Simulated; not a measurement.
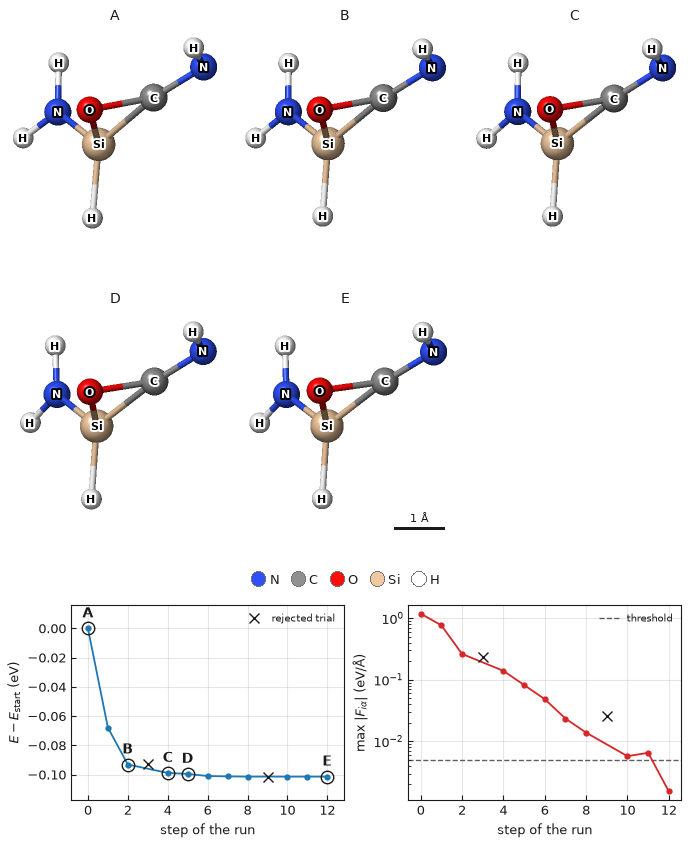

Frames of a relaxation of CH4N2OSi, marked on the history of the run. A ball-and-stick model, seen from a free direction.

The start comes from PBE-D4/def2-SVP.

Level of theory: RKS PBE0-D4/def2-TZVP. Set-up: force threshold 0.005 eV/Å; at most 150 steps.

Describe the path.

Answer. The largest move after the best rigid fit is that of an H atom, 0.14 Å. Largest moves by element: H 0.14 Å, O 0.07 Å, N 0.06 Å, Si 0.05 Å, C 0.05 Å. Among the contacts that change: O–Si 1.762 → 1.688 Å, C–Si 1.815 → 1.788 Å, N–Si 1.706 → 1.679 Å, H–Si 1.493 → 1.474 Å. Among the angles between lasting bonds that change: N–C–Si 162.0° → 166.5°, O–C–Si 64.8° → 62.3°, O–Si–H 114.5° → 116.7°. After 10 accepted moves (12 points after the start) the energy has fallen by 0.101 eV. The largest force component goes from 1.2 to 0.0015 eV/Å. The line search rejected the trial steps at points 3, 9 of the run, counted from 0. Cost: 62 s on 2 threads of Arm Neoverse V1, on a shared host. From step 0 to 2: an H atom moves most (0.05 Å), energy −0.093 eV. From step 2 to 4: an H atom moves most (0.02 Å), energy −0.006 eV. From step 4 to 5: an H atom moves most (0.10 Å), energy −0.001 eV. From step 5 to 12: the O atom moves most (0.03 Å), energy −0.002 eV.
